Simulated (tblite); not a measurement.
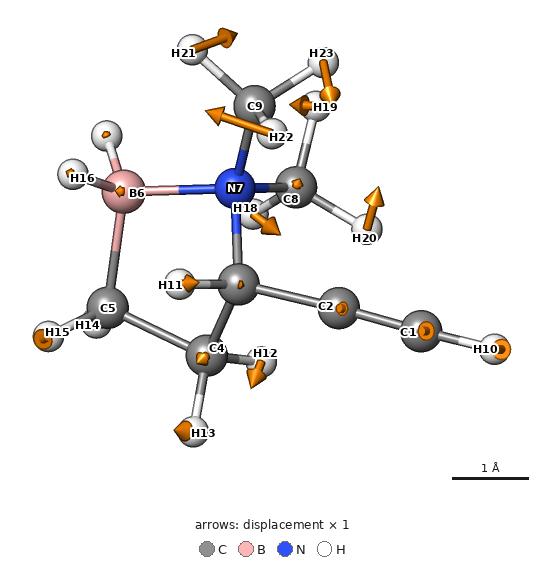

A relaxation of C₇H₁₄BN. The starting structure is drawn; orange arrows show the displacements, at their true length. The two geometries are superimposed by the best rigid fit.

Style: ball-and-stick. Shown at a tilt.

The calculation used GFN2-xTB geometry optimisation, gas phase in tblite 0.8.0. 

Question: What did the optimiser do to the structure, and how much energy did it gain?

Answer: The atom that moves furthest after the best rigid fit is an H atom (0.95 Å). Largest moves by element: H 0.95 Å, C 0.35 Å, B 0.13 Å, N 0.05 Å. Some distances before and after: B–N 1.554 → 1.648 Å, B–C 1.590 → 1.638 Å, C–H 1.128 → 1.085 Å, C–C 1.497 → 1.536 Å. Bond angles that change, for instance: H–C–H 115.1° → 106.0°, C–B–H 106.4° → 112.9°, C–C–H 114.9° → 108.9°. Among other motions, torsion angles change about C–N by about 55°, C–N by about 30°. After 81 geometry steps the energy has fallen by 0.905 eV.

The GFN2-xTB geometry optimisation behind this (23 atoms in its input) took 1.1 s of wall time on one thread of Arm Neoverse N1, with a peak memory of 0.18 GiB. The host was shared with other jobs, which can slow a run.
